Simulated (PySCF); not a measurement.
**Excited-state calculation of C$_{5}$H$_{3}$F$_{3}$S$_{2}$**

The run: excited-state calculation of C$_{5}$H$_{3}$F$_{3}$S$_{2}$. Method and program: TDDFT BLYP/pcSseg-0, vertical, gas phase, core orbitals frozen in the response (PySCF 2.14.0).

The geometry comes from this level: GFN2-xTB. It belongs to a series of runs on one base structure; here: BLYP/pcSseg-0; 6 states.

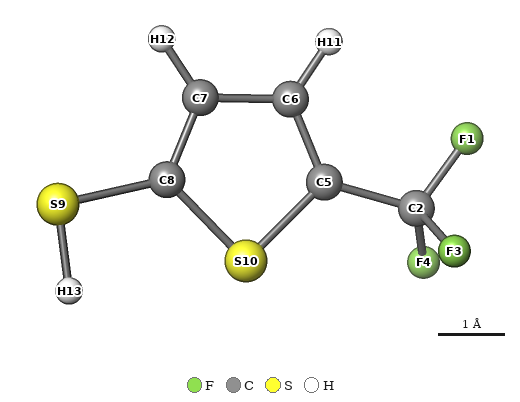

Figure 1. The structure (ball-and-stick view, seen at a tilt; atoms are numbered from 1 in the order of the input). Bond lengths as drawn: C–C 1.36 to 1.48 Å, C–F 1.34 to 1.35 Å, C–H 1.07 Å, C–S 1.73 to 1.75 Å and H–S 1.33 Å.

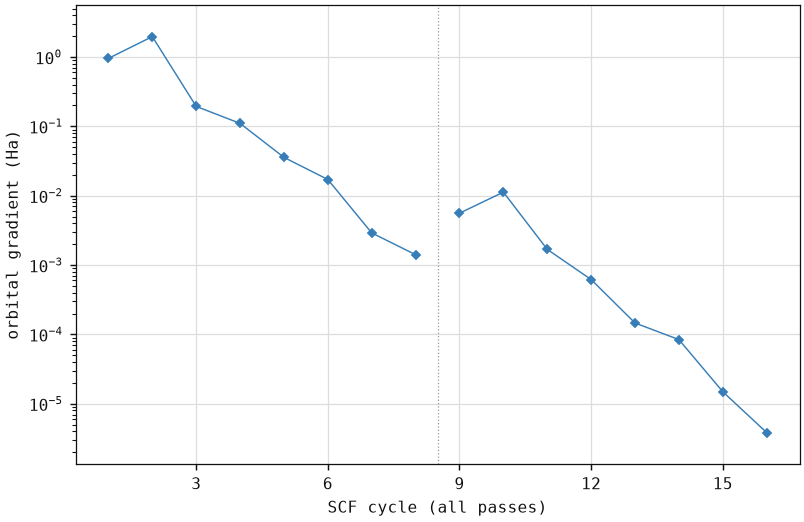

Figure 2. Convergence of the self-consistent field: orbital gradient against the SCF cycle. The dotted line marks the change from a coarse to the final integration grid. The first 8 cycles use a coarse grid, the final grid takes over at cycle 9, and the field converges after 16 cycles in all.

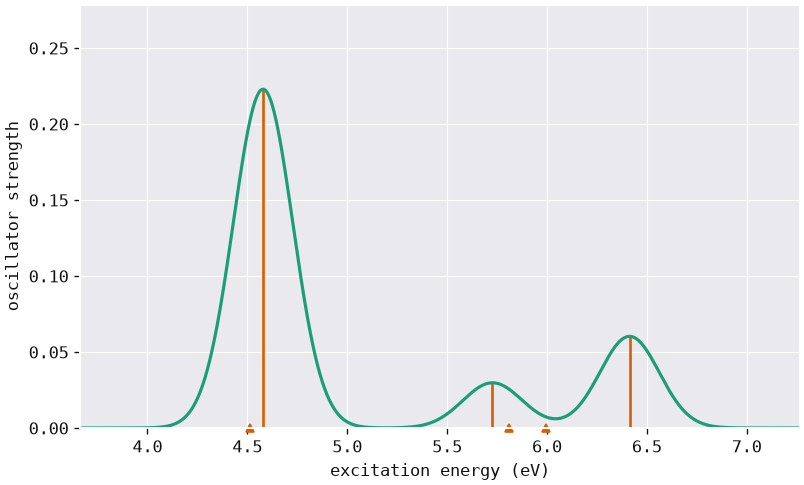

Figure 3. Computed excitations as sticks (degenerate states added up, dark ones marked on the axis), with a Gaussian envelope of 0.35 eV full width at half maximum, scaled to the tallest. Of the 6 states the lowest lies at 4.52 eV (f = 0.000); the strongest line is at 4.58 eV, or 271 nm (f = 0.223).

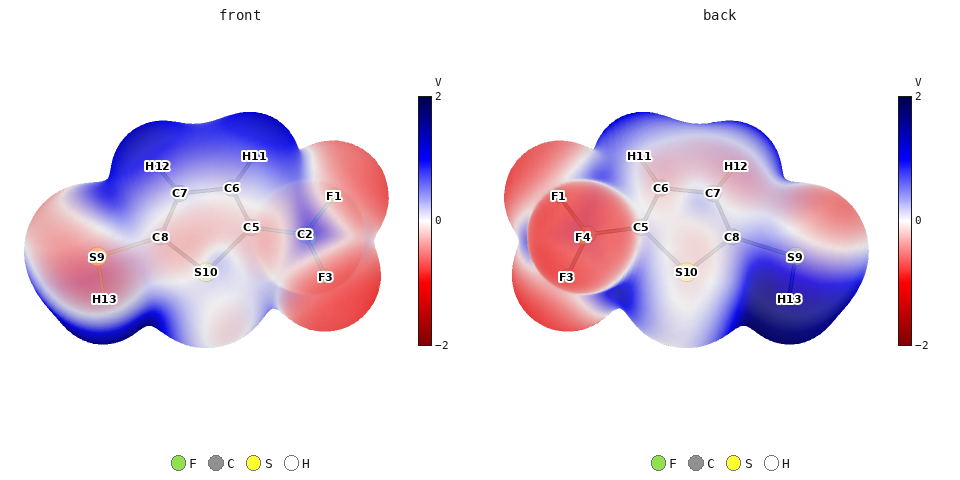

Figure 4. The molecular electrostatic potential painted on the density surface at 0.002 e/bohr³, seen at a tilt and from behind; the colour scale runs from red (negative) to blue (positive). Its dipole moment is 2.31 D.

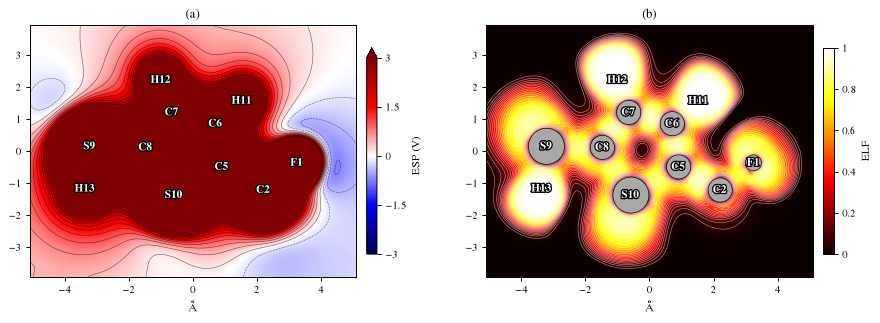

Figure 5. (a) electrostatic potential; (b) electron localisation function on the plane of atoms C6, C7 and H12. Grey discs, where drawn, cover atomic cores. Atoms in the plane: F, C, S and H.

The input and output of the run follow.

**Input**
```
{"job": {"kind": "uv", "xc": "BLYP", "basis": "pcSseg-0", "nstates": 6, "ntriplets": 2, "tda": false}, "charge": 0, "multiplicity": 1}
F     -2.975598    -0.414614     0.361724
C     -2.128137     0.618229     0.259796
F     -2.341961     1.397210     1.337432
F     -2.534285     1.343317    -0.799958
C     -0.720985     0.161481     0.145070
C     -0.265375    -1.124359     0.136327
C      1.132668    -1.205161     0.013361
C      1.721816     0.024915    -0.069892
S      3.435835     0.331442    -0.230922
S      0.563719     1.312659     0.001594
H     -0.913184    -1.978261     0.215682
H      1.683936    -2.126128    -0.013423
H      3.337163     1.659757    -0.253111
```

The first line tells a small driver script what to run in PySCF; the rest is the geometry in Å.

Command:
```bash
OMP_NUM_THREADS=1 python <driver script> task.json out
```

**What the program printed**
```
coarse grid: 13800 points
cycle   1  E = -1285.9689230165  dE =  1.694e+00  |g| = 9.549e-01  |ddm| = 4.641e+00
cycle   2  E = -1285.4169749042  dE =  5.519e-01  |g| = 1.967e+00  |ddm| = 2.947e+00
cycle   3  E = -1286.1436341155  dE = -7.267e-01  |g| = 1.939e-01  |ddm| = 2.063e+00
cycle   4  E = -1286.1510258143  dE = -7.392e-03  |g| = 1.103e-01  |ddm| = 4.031e-01
cycle   5  E = -1286.1541245664  dE = -3.099e-03  |g| = 3.568e-02  |ddm| = 1.656e-01
cycle   6  E = -1286.1544110890  dE = -2.865e-04  |g| = 1.712e-02  |ddm| = 6.507e-02
cycle   7  E = -1286.1544889773  dE = -7.789e-05  |g| = 2.905e-03  |ddm| = 2.407e-02
cycle   8  E = -1286.1544910535  dE = -2.076e-06  |g| = 1.411e-03  |ddm| = 7.512e-03
final grid: 130464 points
cycle   9  E = -1286.1225329068  dE = -2.048e-05  |g| = 5.594e-03  |ddm| = 2.966e-02
cycle  10  E = -1286.1225039016  dE =  2.901e-05  |g| = 1.126e-02  |ddm| = 2.310e-02
cycle  11  E = -1286.1225402287  dE = -3.633e-05  |g| = 1.683e-03  |ddm| = 1.884e-02
cycle  12  E = -1286.1225409783  dE = -7.496e-07  |g| = 6.188e-04  |ddm| = 2.834e-03
cycle  13  E = -1286.1225410751  dE = -9.681e-08  |g| = 1.461e-04  |ddm| = 1.002e-03
cycle  14  E = -1286.1225410800  dE = -4.930e-09  |g| = 8.424e-05  |ddm| = 3.406e-04
cycle  15  E = -1286.1225410819  dE = -1.844e-09  |g| = 1.493e-05  |ddm| = 1.085e-04
cycle  16  E = -1286.1225410819  dE = -7.822e-11  |g| = 3.848e-06  |ddm| = 3.064e-05
converged SCF energy = -1286.1225410819

Static polarisability (au): isotropic 75.193, principal 36.777 77.612 111.189

Singlet excitations
state   eV       nm        f      main configurations
  1   4.5157    274.6   0.00046   H->L+1 1.00
  2   4.5786    270.8   0.22291   H->L 0.93
  3   5.7266    216.5   0.02970   H-1->L 0.70, H->L+3 0.26
  4   5.8120    213.3   0.00005   H-1->L+1 0.99
  5   5.9945    206.8   0.00031   H->L+2 0.97
  6   6.4134    193.3   0.06040   H-2->L 0.59, H->L+3 0.20, H-1->L 0.12

Triplet excitations (Tamm-Dancoff, eV): 3.2531 4.2751
```

**Summary**

- outcome: converged
- total energy: −1286.122541 hartree
- HOMO: −5.54 eV
- LUMO: −1.88 eV
- dipole moment: 2.31 D
- mean polarisability: 75.19 a.u.
- lowest singlet excitation: 4.52 eV
- hardware: 1 CPU thread, shared host
- wall time: 20 s
- peak memory: 0.46 GiB

Settings chosen away from the usual ones: BLYP/pcSseg-0; 6 states.

Hardware: one thread of Arm Neoverse V2. The machine was shared with other jobs.
